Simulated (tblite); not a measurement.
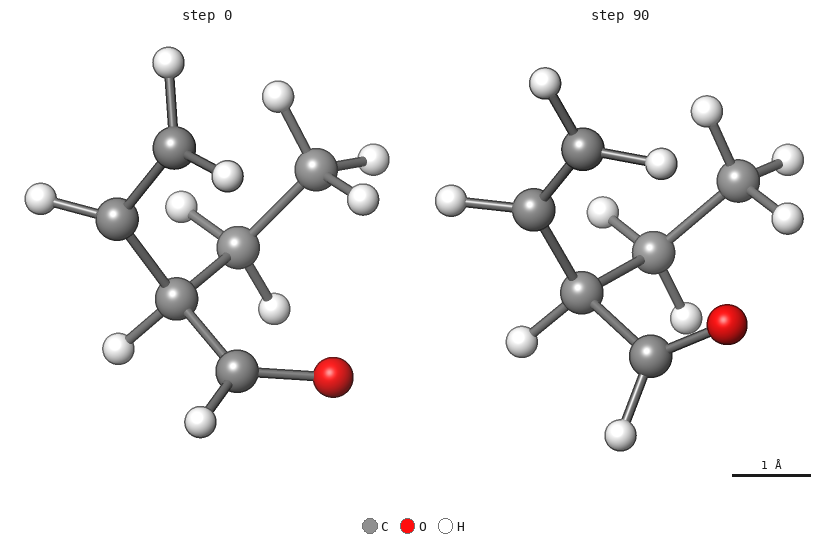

The structure of C₆H₁₀O (charge +1, multiplicity 2) before (left) and after (right) a relaxation, at one scale.

A ball-and-stick model, seen from a free direction.

All numbers below come from tblite 0.8.0, GFN2-xTB geometry optimisation, gas phase. 

**Summarise the run.**

Over 90 geometry steps the energy falls by 141.2 kJ/mol. The largest move after the best rigid fit is that of the O atom, 1.01 Å. By element the largest moves are O 1.01 Å, H 0.78 Å, C 0.22 Å. Near-neighbour distances that change, for instance: C–C 1.450 → 1.330 Å, C–O 1.251 → 1.182 Å, C–C 1.474 → 1.535 Å, C–C 1.500 → 1.540 Å. Among the angles between lasting bonds that change: C–C–H 122.1° → 112.2°, C–C–C 115.0° → 105.8°, C–C–C 118.1° → 126.2°. Groups turn about C–C by about 50°, C–C by about 35°. The run took 0.45 s on 1 thread of Arm Neoverse V2, with other jobs on the host.
